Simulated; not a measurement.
# Molecular dynamics of GaN2H6ClO (part 1 of 5)

The run: molecular dynamics of GaN2H6ClO. Method and program: RKS PBE-D4/def2-SVP.

It belongs to a series of runs on one base structure; here: dynamics from the highest image of the converged band.

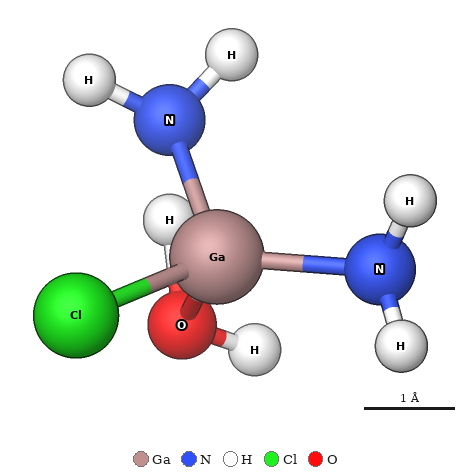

**Figure 1.** The input geometry (ball-and-stick view, seen at a tilt). Sticks mark near contacts. Bond lengths as drawn: Cl–Ga 2.18 Å, Ga–N 1.87 to 1.97 Å, Ga–O 2.02 Å, H–N 1.03 Å and H–O 0.98 to 1.19 Å.

Input file
```yaml
crystal:
  periodic: [false, false, false]
  atoms:
    - { symbol: Ga, position_ang: [-0.02284, -0.192391, 0.082495] }
    - { symbol: "N", position_ang: [-0.01371, -0.261035, 2.050891] }
    - { symbol: H, position_ang: [-0.906163, -0.13354, 2.54242] }
    - { symbol: H, position_ang: [0.710532, 0.277422, 2.541287] }
    - { symbol: Cl, position_ang: [1.714443, 0.846172, -0.739456] }
    - { symbol: "N", position_ang: [-1.715835, -0.260668, -0.69849] }
    - { symbol: H, position_ang: [-2.263301, 0.584712, -0.48822] }
    - { symbol: H, position_ang: [-1.668265, -0.309086, -1.724748] }
    - { symbol: O, position_ang: [0.543324, -2.070931, 0.553396] }
    - { symbol: H, position_ang: [-0.156545, -2.722661, 0.354573] }
    - { symbol: H, position_ang: [0.31466, -1.524493, 1.582754] }
basis:
  gaussian: { orbitals: def2-SVP }
hamiltonian:
  xc: pbe
  dispersion: d4
md:
  timestep: 0.5
  n_steps: 200
  ensemble: nve
  temperature: 300.0
  initial_velocities: maxwell_boltzmann
  seed: 4359
```

Hardware: 4 threads of Arm Neoverse V1, 24 GiB of memory available, shared host.

Run as:
```bash
dft run input.yaml --threads 4 --pin off --max-ram 5120MiB --backend cpu --events-out ev --progress --plain --runs-dir out
```

Log
```
Engine: dft, aarch64-unknown-linux-gnu
Functional definition: PBE
  parameter kappa = 0.804
  parameter beta = 0.06672455060314922
  exchange = pbe_x(kappa = kappa, mu = beta*pi^2/3)
  correlation = pbe_c(beta = beta)
1385 factors; their error is unknown
mean field evaluation 1: about -69976.5754 eV, gradient 1.0e2 eV
mean field evaluation 2: about -69906.6087 eV, gradient 1.9e2 eV
mean field evaluation 4: about -69994.5065 eV, gradient 1.7e1 eV
mean field evaluation 8: about -69995.1707 eV, gradient 2.1e-1 eV
mean field evaluation 16: about -69995.1036 eV, gradient 2.0e-3 eV
mean field -69995.10360710 eV, -2572.2726131756 hartree, gradient 2.1e-5 eV, S^2 0.000000; 0 other end points of the search recorded, 0 dependent functions left out
the calculation of the forces begins
reference -69995.10364866 eV, -2572.2726147029 hartree; 38, 38 occupied and 84, 84 virtual orbitals, 1385 factors
md step     0: t =     0.00 fs  T =   300.0 K  F+E_penalty+E_count = -69995.35486704 eV  E_kin = 0.349002 eV  conserved = -69995.00586504 eV  (30 SCF iters)
these checks for a lower state are left out or cut short: starts, cluster_reference, orbital_swaps, neighbouring_geometries, increment
1385 factors; their error is unknown
mean field -69995.09776338 eV, -2572.2723984229 hartree, gradient 1.1e-5 eV, S^2 0.000000; 0 other end points of the search recorded, 0 dependent functions left out
the calculation of the forces begins
reference -69995.09780497 eV, -2572.2723999513 hartree; 38, 38 occupied and 84, 84 virtual orbitals, 1385 factors
md step     1: t =     0.50 fs  T =   295.2 K  F+E_penalty+E_count = -69995.34909002 eV  E_kin = 0.343367 eV  conserved = -69995.00572322 eV  (30 SCF iters)
[... from here on the SCF iterations and repeated set-up lines of each step are left out, up to the last step ...]
md step     2: t =     1.00 fs  T =   282.3 K  F+E_penalty+E_count = -69995.33384963 eV  E_kin = 0.328429 eV  conserved = -69995.00542050 eV  (30 SCF iters)
md step     3: t =     1.50 fs  T =   265.4 K  F+E_penalty+E_count = -69995.31382711 eV  E_kin = 0.308750 eV  conserved = -69995.00507696 eV  (30 SCF iters)
md step     4: t =     2.00 fs  T =   249.0 K  F+E_penalty+E_count = -69995.29441938 eV  E_kin = 0.289614 eV  conserved = -69995.00480536 eV  (30 SCF iters)
md step     5: t =     2.50 fs  T =   236.6 K  F+E_penalty+E_count = -69995.27994873 eV  E_kin = 0.275266 eV  conserved = -69995.00468243 eV  (30 SCF iters)
md step     6: t =     3.00 fs  T =   230.1 K  F+E_penalty+E_count = -69995.27242267 eV  E_kin = 0.267685 eV  conserved = -69995.00473801 eV  (30 SCF iters)
md step     7: t =     3.50 fs  T =   228.7 K  F+E_penalty+E_count = -69995.27104487 eV  E_kin = 0.266092 eV  conserved = -69995.00495290 eV  (30 SCF iters)
md step     8: t =     4.00 fs  T =   229.7 K  F+E_penalty+E_count = -69995.27253169 eV  E_kin = 0.267271 eV  conserved = -69995.00526031 eV  (31 SCF iters)
md step     9: t =     4.50 fs  T =   229.2 K  F+E_penalty+E_count = -69995.27220071 eV  E_kin = 0.266647 eV  conserved = -69995.00555345 eV  (31 SCF iters)
md step    10: t =     5.00 fs  T =   223.5 K  F+E_penalty+E_count = -69995.26567542 eV  E_kin = 0.259967 eV  conserved = -69995.00570826 eV  (31 SCF iters)
md step    11: t =     5.50 fs  T =   210.8 K  F+E_penalty+E_count = -69995.25081374 eV  E_kin = 0.245186 eV  conserved = -69995.00562795 eV  (30 SCF iters)
md step    12: t =     6.00 fs  T =   192.4 K  F+E_penalty+E_count = -69995.22914835 eV  E_kin = 0.223846 eV  conserved = -69995.00530190 eV  (31 SCF iters)
md step    13: t =     6.50 fs  T =   172.9 K  F+E_penalty+E_count = -69995.20594713 eV  E_kin = 0.201100 eV  conserved = -69995.00484684 eV  (31 SCF iters)
md step    14: t =     7.00 fs  T =   158.0 K  F+E_penalty+E_count = -69995.18834142 eV  E_kin = 0.183863 eV  conserved = -69995.00447830 eV  (31 SCF iters)
md step    15: t =     7.50 fs  T =   152.7 K  F+E_penalty+E_count = -69995.18202381 eV  E_kin = 0.177627 eV  conserved = -69995.00439690 eV  (31 SCF iters)
md step    16: t =     8.00 fs  T =   157.8 K  F+E_penalty+E_count = -69995.18823125 eV  E_kin = 0.183574 eV  conserved = -69995.00465773 eV  (29 SCF iters)
md step    17: t =     8.50 fs  T =   170.0 K  F+E_penalty+E_count = -69995.20293989 eV  E_kin = 0.197812 eV  conserved = -69995.00512763 eV  (30 SCF iters)
md step    18: t =     9.00 fs  T =   183.3 K  F+E_penalty+E_count = -69995.21887045 eV  E_kin = 0.213297 eV  conserved = -69995.00557387 eV  (30 SCF iters)
md step    19: t =     9.50 fs  T =   191.9 K  F+E_penalty+E_count = -69995.22901413 eV  E_kin = 0.223208 eV  conserved = -69995.00580570 eV  (30 SCF iters)
md step    20: t =    10.00 fs  T =   192.4 K  F+E_penalty+E_count = -69995.22959251 eV  E_kin = 0.223833 eV  conserved = -69995.00575988 eV  (31 SCF iters)
md step    21: t =    10.50 fs  T =   185.3 K  F+E_penalty+E_count = -69995.22111582 eV  E_kin = 0.215619 eV  conserved = -69995.00549693 eV  (30 SCF iters)
md step    22: t =    11.00 fs  T =   174.0 K  F+E_penalty+E_count = -69995.20752980 eV  E_kin = 0.202387 eV  conserved = -69995.00514266 eV  (30 SCF iters)
md step    23: t =    11.50 fs  T =   162.9 K  F+E_penalty+E_count = -69995.19429501 eV  E_kin = 0.189469 eV  conserved = -69995.00482649 eV  (30 SCF iters)
md step    24: t =    12.00 fs  T =   156.2 K  F+E_penalty+E_count = -69995.18634757 eV  E_kin = 0.181704 eV  conserved = -69995.00464309 eV  (30 SCF iters)
md step    25: t =    12.50 fs  T =   156.4 K  F+E_penalty+E_count = -69995.18657590 eV  E_kin = 0.181939 eV  conserved = -69995.00463691 eV  (30 SCF iters)
md step    26: t =    13.00 fs  T =   163.6 K  F+E_penalty+E_count = -69995.19509234 eV  E_kin = 0.190292 eV  conserved = -69995.00480030 eV  (30 SCF iters)
md step    27: t =    13.50 fs  T =   175.6 K  F+E_penalty+E_count = -69995.20934717 eV  E_kin = 0.204268 eV  conserved = -69995.00507940 eV  (30 SCF iters)
md step    28: t =    14.00 fs  T =   188.8 K  F+E_penalty+E_count = -69995.22500723 eV  E_kin = 0.219625 eV  conserved = -69995.00538191 eV  (30 SCF iters)
md step    29: t =    14.50 fs  T =   199.3 K  F+E_penalty+E_count = -69995.23743797 eV  E_kin = 0.231842 eV  conserved = -69995.00559594 eV  (30 SCF iters)
md step    30: t =    15.00 fs  T =   204.4 K  F+E_penalty+E_count = -69995.24346198 eV  E_kin = 0.237837 eV  conserved = -69995.00562480 eV  (31 SCF iters)
md step    31: t =    15.50 fs  T =   204.1 K  F+E_penalty+E_count = -69995.24282258 eV  E_kin = 0.237385 eV  conserved = -69995.00543733 eV  (31 SCF iters)
md step    32: t =    16.00 fs  T =   200.7 K  F+E_penalty+E_count = -69995.23858315 eV  E_kin = 0.233474 eV  conserved = -69995.00510921 eV  (30 SCF iters)
md step    33: t =    16.50 fs  T =   198.6 K  F+E_penalty+E_count = -69995.23588200 eV  E_kin = 0.231070 eV  conserved = -69995.00481220 eV  (30 SCF iters)
md step    34: t =    17.00 fs  T =   201.6 K  F+E_penalty+E_count = -69995.23928318 eV  E_kin = 0.234558 eV  conserved = -69995.00472469 eV  (30 SCF iters)
md step    35: t =    17.50 fs  T =   210.8 K  F+E_penalty+E_count = -69995.25009170 eV  E_kin = 0.245180 eV  conserved = -69995.00491131 eV  (30 SCF iters)
md step    36: t =    18.00 fs  T =   223.6 K  F+E_penalty+E_count = -69995.26539974 eV  E_kin = 0.260128 eV  conserved = -69995.00527149 eV  (30 SCF iters)
md step    37: t =    18.50 fs  T =   235.5 K  F+E_penalty+E_count = -69995.27959514 eV  E_kin = 0.273985 eV  conserved = -69995.00561033 eV  (30 SCF iters)
md step    38: t =    19.00 fs  T =   242.0 K  F+E_penalty+E_count = -69995.28731031 eV  E_kin = 0.281544 eV  conserved = -69995.00576605 eV  (30 SCF iters)
md step    39: t =    19.50 fs  T =   240.9 K  F+E_penalty+E_count = -69995.28592588 eV  E_kin = 0.280234 eV  conserved = -69995.00569187 eV  (30 SCF iters)
md step    40: t =    20.00 fs  T =   232.9 K  F+E_penalty+E_count = -69995.27637196 eV  E_kin = 0.270922 eV  conserved = -69995.00545035 eV  (30 SCF iters)
md step    41: t =    20.50 fs  T =   221.0 K  F+E_penalty+E_count = -69995.26224691 eV  E_kin = 0.257092 eV  conserved = -69995.00515462 eV  (30 SCF iters)
md step    42: t =    21.00 fs  T =   209.0 K  F+E_penalty+E_count = -69995.24809187 eV  E_kin = 0.243181 eV  conserved = -69995.00491077 eV  (30 SCF iters)
md step    43: t =    21.50 fs  T =   200.2 K  F+E_penalty+E_count = -69995.23770881 eV  E_kin = 0.232922 eV  conserved = -69995.00478723 eV  (30 SCF iters)
md step    44: t =    22.00 fs  T =   196.2 K  F+E_penalty+E_count = -69995.23304305 eV  E_kin = 0.228236 eV  conserved = -69995.00480733 eV  (30 SCF iters)
md step    45: t =    22.50 fs  T =   196.7 K  F+E_penalty+E_count = -69995.23378080 eV  E_kin = 0.228827 eV  conserved = -69995.00495417 eV  (30 SCF iters)
md step    46: t =    23.00 fs  T =   199.8 K  F+E_penalty+E_count = -69995.23760226 eV  E_kin = 0.232422 eV  conserved = -69995.00518010 eV  (30 SCF iters)
md step    47: t =    23.50 fs  T =   202.5 K  F+E_penalty+E_count = -69995.24095896 eV  E_kin = 0.235546 eV  conserved = -69995.00541341 eV  (30 SCF iters)
md step    48: t =    24.00 fs  T =   201.7 K  F+E_penalty+E_count = -69995.24023993 eV  E_kin = 0.234671 eV  conserved = -69995.00556846 eV  (30 SCF iters)
md step    49: t =    24.50 fs  T =   195.6 K  F+E_penalty+E_count = -69995.23313634 eV  E_kin = 0.227570 eV  conserved = -69995.00556594 eV  (30 SCF iters)
md step    50: t =    25.00 fs  T =   184.4 K  F+E_penalty+E_count = -69995.21985439 eV  E_kin = 0.214485 eV  conserved = -69995.00536945 eV  (30 SCF iters)
md step    51: t =    25.50 fs  T =   170.7 K  F+E_penalty+E_count = -69995.20360601 eV  E_kin = 0.198579 eV  conserved = -69995.00502700 eV  (30 SCF iters)
md step    52: t =    26.00 fs  T =   159.1 K  F+E_penalty+E_count = -69995.18978484 eV  E_kin = 0.185105 eV  conserved = -69995.00468024 eV  (30 SCF iters)
md step    53: t =    26.50 fs  T =   154.1 K  F+E_penalty+E_count = -69995.18375742 eV  E_kin = 0.179252 eV  conserved = -69995.00450513 eV  (31 SCF iters)
md step    54: t =    27.00 fs  T =   157.8 K  F+E_penalty+E_count = -69995.18820225 eV  E_kin = 0.183599 eV  conserved = -69995.00460291 eV  (31 SCF iters)
md step    55: t =    27.50 fs  T =   169.1 K  F+E_penalty+E_count = -69995.20160592 eV  E_kin = 0.196680 eV  conserved = -69995.00492578 eV  (31 SCF iters)
md step    56: t =    28.00 fs  T =   183.7 K  F+E_penalty+E_count = -69995.21898148 eV  E_kin = 0.213672 eV  conserved = -69995.00530961 eV  (30 SCF iters)
md step    57: t =    28.50 fs  T =   196.6 K  F+E_penalty+E_count = -69995.23434228 eV  E_kin = 0.228760 eV  conserved = -69995.00558250 eV  (30 SCF iters)
md step    58: t =    29.00 fs  T =   204.3 K  F+E_penalty+E_count = -69995.24333660 eV  E_kin = 0.237679 eV  conserved = -69995.00565756 eV  (30 SCF iters)
md step    59: t =    29.50 fs  T =   205.5 K  F+E_penalty+E_count = -69995.24464689 eV  E_kin = 0.239097 eV  conserved = -69995.00555027 eV  (30 SCF iters)
md step    60: t =    30.00 fs  T =   201.6 K  F+E_penalty+E_count = -69995.23983405 eV  E_kin = 0.234497 eV  conserved = -69995.00533689 eV  (30 SCF iters)
md step    61: t =    30.50 fs  T =   195.2 K  F+E_penalty+E_count = -69995.23219817 eV  E_kin = 0.227095 eV  conserved = -69995.00510333 eV  (30 SCF iters)
md step    62: t =    31.00 fs  T =   189.5 K  F+E_penalty+E_count = -69995.22542159 eV  E_kin = 0.220505 eV  conserved = -69995.00491706 eV  (30 SCF iters)
md step    63: t =    31.50 fs  T =   187.1 K  F+E_penalty+E_count = -69995.22245878 eV  E_kin = 0.217635 eV  conserved = -69995.00482341 eV  (30 SCF iters)
md step    64: t =    32.00 fs  T =   189.0 K  F+E_penalty+E_count = -69995.22477730 eV  E_kin = 0.219927 eV  conserved = -69995.00485035 eV  (31 SCF iters)
md step    65: t =    32.50 fs  T =   195.0 K  F+E_penalty+E_count = -69995.23191037 eV  E_kin = 0.226905 eV  conserved = -69995.00500569 eV  (31 SCF iters)
md step    66: t =    33.00 fs  T =   203.0 K  F+E_penalty+E_count = -69995.24137557 eV  E_kin = 0.236113 eV  conserved = -69995.00526277 eV  (31 SCF iters)
md step    67: t =    33.50 fs  T =   209.4 K  F+E_penalty+E_count = -69995.24915931 eV  E_kin = 0.243612 eV  conserved = -69995.00554726 eV  (30 SCF iters)
md step    68: t =    34.00 fs  T =   210.8 K  F+E_penalty+E_count = -69995.25092394 eV  E_kin = 0.245178 eV  conserved = -69995.00574619 eV  (30 SCF iters)
md step    69: t =    34.50 fs  T =   204.6 K  F+E_penalty+E_count = -69995.24375366 eV  E_kin = 0.238002 eV  conserved = -69995.00575164 eV  (30 SCF iters)
md step    70: t =    35.00 fs  T =   191.0 K  F+E_penalty+E_count = -69995.22775953 eV  E_kin = 0.222233 eV  conserved = -69995.00552643 eV  (30 SCF iters)
md step    71: t =    35.50 fs  T =   173.1 K  F+E_penalty+E_count = -69995.20657393 eV  E_kin = 0.201425 eV  conserved = -69995.00514912 eV  (30 SCF iters)
md step    72: t =    36.00 fs  T =   155.8 K  F+E_penalty+E_count = -69995.18609113 eV  E_kin = 0.181298 eV  conserved = -69995.00479362 eV  (30 SCF iters)
md step    73: t =    36.50 fs  T =   143.7 K  F+E_penalty+E_count = -69995.17181257 eV  E_kin = 0.167180 eV  conserved = -69995.00463244 eV  (29 SCF iters)
md step    74: t =    37.00 fs  T =   138.8 K  F+E_penalty+E_count = -69995.16624887 eV  E_kin = 0.161522 eV  conserved = -69995.00472671 eV  (30 SCF iters)
md step    75: t =    37.50 fs  T =   140.1 K  F+E_penalty+E_count = -69995.16798481 eV  E_kin = 0.162990 eV  conserved = -69995.00499464 eV  (31 SCF iters)
md step    76: t =    38.00 fs  T =   144.1 K  F+E_penalty+E_count = -69995.17287669 eV  E_kin = 0.167595 eV  conserved = -69995.00528144 eV  (30 SCF iters)
md step    77: t =    38.50 fs  T =   146.9 K  F+E_penalty+E_count = -69995.17638382 eV  E_kin = 0.170922 eV  conserved = -69995.00546159 eV  (31 SCF iters)
md step    78: t =    39.00 fs  T =   146.2 K  F+E_penalty+E_count = -69995.17552864 eV  E_kin = 0.170036 eV  conserved = -69995.00549257 eV  (30 SCF iters)
md step    79: t =    39.50 fs  T =   141.2 K  F+E_penalty+E_count = -69995.16964436 eV  E_kin = 0.164243 eV  conserved = -69995.00540131 eV  (31 SCF iters)
md step    80: t =    40.00 fs  T =   133.1 K  F+E_penalty+E_count = -69995.16005150 eV  E_kin = 0.154812 eV  conserved = -69995.00523938 eV  (30 SCF iters)
md step    81: t =    40.50 fs  T =   124.0 K  F+E_penalty+E_count = -69995.14928895 eV  E_kin = 0.144237 eV  conserved = -69995.00505194 eV  (30 SCF iters)
md step    82: t =    41.00 fs  T =   116.5 K  F+E_penalty+E_count = -69995.14037419 eV  E_kin = 0.135499 eV  conserved = -69995.00487510 eV  (31 SCF iters)
md step    83: t =    41.50 fs  T =   113.0 K  F+E_penalty+E_count = -69995.13615594 eV  E_kin = 0.131403 eV  conserved = -69995.00475337 eV  (30 SCF iters)
md step    84: t =    42.00 fs  T =   115.0 K  F+E_penalty+E_count = -69995.13855937 eV  E_kin = 0.133815 eV  conserved = -69995.00474445 eV  (31 SCF iters)
md step    85: t =    42.50 fs  T =   122.7 K  F+E_penalty+E_count = -69995.14768214 eV  E_kin = 0.142787 eV  conserved = -69995.00489498 eV  (30 SCF iters)
md step    86: t =    43.00 fs  T =   134.0 K  F+E_penalty+E_count = -69995.16113395 eV  E_kin = 0.155941 eV  conserved = -69995.00519253 eV  (30 SCF iters)
md step    87: t =    43.50 fs  T =   145.1 K  F+E_penalty+E_count = -69995.17430564 eV  E_kin = 0.168768 eV  conserved = -69995.00553772 eV  (31 SCF iters)
md step    88: t =    44.00 fs  T =   151.4 K  F+E_penalty+E_count = -69995.18193680 eV  E_kin = 0.176163 eV  conserved = -69995.00577382 eV  (30 SCF iters)
md step    89: t =    44.50 fs  T =   150.2 K  F+E_penalty+E_count = -69995.18050665 eV  E_kin = 0.174738 eV  conserved = -69995.00576847 eV  (30 SCF iters)
md step    90: t =    45.00 fs  T =   141.6 K  F+E_penalty+E_count = -69995.17020940 eV  E_kin = 0.164709 eV  conserved = -69995.00550050 eV  (30 SCF iters)
md step    91: t =    45.50 fs  T =   129.1 K  F+E_penalty+E_count = -69995.15522789 eV  E_kin = 0.150137 eV  conserved = -69995.00509054 eV  (30 SCF iters)
md step    92: t =    46.00 fs  T =   117.9 K  F+E_penalty+E_count = -69995.14187281 eV  E_kin = 0.137129 eV  conserved = -69995.00474359 eV  (31 SCF iters)
md step    93: t =    46.50 fs  T =   112.5 K  F+E_penalty+E_count = -69995.13548003 eV  E_kin = 0.130853 eV  conserved = -69995.00462701 eV  (31 SCF iters)
md step    94: t =    47.00 fs  T =   114.4 K  F+E_penalty+E_count = -69995.13787239 eV  E_kin = 0.133101 eV  conserved = -69995.00477160 eV  (30 SCF iters)
md step    95: t =    47.50 fs  T =   121.9 K  F+E_penalty+E_count = -69995.14685553 eV  E_kin = 0.141786 eV  conserved = -69995.00506930 eV  (31 SCF iters)
md step    96: t =    48.00 fs  T =   131.0 K  F+E_penalty+E_count = -69995.15780415 eV  E_kin = 0.152444 eV  conserved = -69995.00536004 eV  (30 SCF iters)
md step    97: t =    48.50 fs  T =   138.0 K  F+E_penalty+E_count = -69995.16608819 eV  E_kin = 0.160561 eV  conserved = -69995.00552765 eV  (31 SCF iters)
md step    98: t =    49.00 fs  T =   140.4 K  F+E_penalty+E_count = -69995.16891541 eV  E_kin = 0.163379 eV  conserved = -69995.00553654 eV  (31 SCF iters)
md step    99: t =    49.50 fs  T =   138.0 K  F+E_penalty+E_count = -69995.16597474 eV  E_kin = 0.160562 eV  conserved = -69995.00541252 eV  (30 SCF iters)
md step   100: t =    50.00 fs  T =   132.3 K  F+E_penalty+E_count = -69995.15911272 eV  E_kin = 0.153908 eV  conserved = -69995.00520505 eV  (31 SCF iters)
md step   101: t =    50.50 fs  T =   126.0 K  F+E_penalty+E_count = -69995.15157135 eV  E_kin = 0.146604 eV  conserved = -69995.00496726 eV  (30 SCF iters)
md step   102: t =    51.00 fs  T =   122.4 K  F+E_penalty+E_count = -69995.14710069 eV  E_kin = 0.142341 eV  conserved = -69995.00475923 eV  (30 SCF iters)
md step   103: t =    51.50 fs  T =   124.0 K  F+E_penalty+E_count = -69995.14895795 eV  E_kin = 0.144307 eV  conserved = -69995.00465135 eV  (30 SCF iters)
md step   104: t =    52.00 fs  T =   132.4 K  F+E_penalty+E_count = -69995.15878561 eV  E_kin = 0.154078 eV  conserved = -69995.00470733 eV  (31 SCF iters)
md step   105: t =    52.50 fs  T =   146.7 K  F+E_penalty+E_count = -69995.17565130 eV  E_kin = 0.170706 eV  conserved = -69995.00494534 eV  (30 SCF iters)
md step   106: t =    53.00 fs  T =   163.8 K  F+E_penalty+E_count = -69995.19583345 eV  E_kin = 0.190531 eV  conserved = -69995.00530267 eV  (30 SCF iters)
md step   107: t =    53.50 fs  T =   179.0 K  F+E_penalty+E_count = -69995.21384259 eV  E_kin = 0.208201 eV  conserved = -69995.00564111 eV  (30 SCF iters)
md step   108: t =    54.00 fs  T =   188.0 K  F+E_penalty+E_count = -69995.22455793 eV  E_kin = 0.218753 eV  conserved = -69995.00580445 eV  (30 SCF iters)
md step   109: t =    54.50 fs  T =   189.0 K  F+E_penalty+E_count = -69995.22559504 eV  E_kin = 0.219894 eV  conserved = -69995.00570151 eV  (29 SCF iters)
md step   110: t =    55.00 fs  T =   183.3 K  F+E_penalty+E_count = -69995.21864487 eV  E_kin = 0.213275 eV  conserved = -69995.00536958 eV  (30 SCF iters)
md step   111: t =    55.50 fs  T =   175.3 K  F+E_penalty+E_count = -69995.20885449 eV  E_kin = 0.203882 eV  conserved = -69995.00497220 eV  (29 SCF iters)
md step   112: t =    56.00 fs  T =   169.9 K  F+E_penalty+E_count = -69995.20232475 eV  E_kin = 0.197610 eV  conserved = -69995.00471519 eV  (31 SCF iters)
```

The PBE-D4/def2-SVP dynamics run behind this (11 atoms in its input) took 4.7 min (wall time) on 4 threads of Arm Neoverse V1. The machine was shared, and the program was a development build.
